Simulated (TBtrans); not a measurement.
# Five atomic layers of Ge(001), Ge-terminated, between Pt(100) leads: one junction, two ways to compute it

The conductance of five atomic layers of Ge(001), Ge-terminated, between Pt(100) leads, counted for one cell of the surface net, at zero bias, for electrons of each energy, on one geometry (PBE, SIESTA), by DZP basis; SZP basis. SZ, SZP and DZP are atomic-orbital bases of growing size. To fit on one net, parts of the stack are strained in the plane by up to 2.5 %. Spin–orbit coupling is left out. Both spins are treated alike.

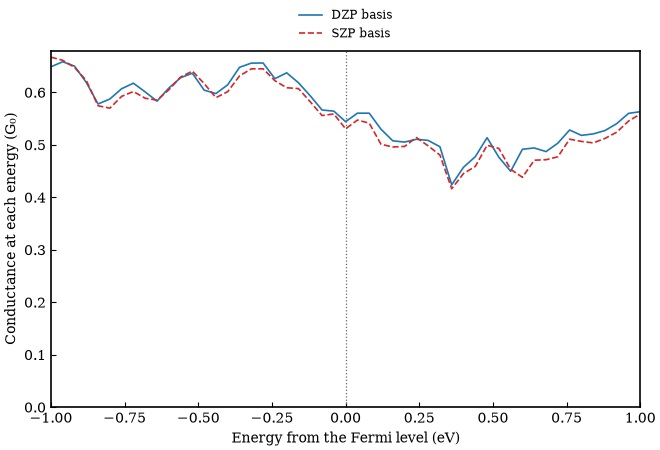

| run | conductance at the Fermi level (G₀ = 2e²/h) |
| --- | --- |
| DZP basis | 0.544 |
| SZP basis | 0.531 |

At the Fermi level the conductances lie within 3 % of each other. Over the whole window the curves differ from the first one by 0.02 (root mean square). The largest difference from the first one anywhere in the window is 0.053 G₀.

Wall times in the study that this comes from, which may hold more runs than are used here (TBtrans, transmission, PBE, Ge5Pt26, 31 atoms, k-mesh 8×8×2, transverse mesh 14×14), all on 4 MPI ranks of Arm Neoverse N1, shared host:

| basis | wall time |
| --- | --- |
| DZP | 13 min |
| SZP | 4.5 min |

Each time is that of one step. Some steps read the files of earlier runs, which need not all be listed here.
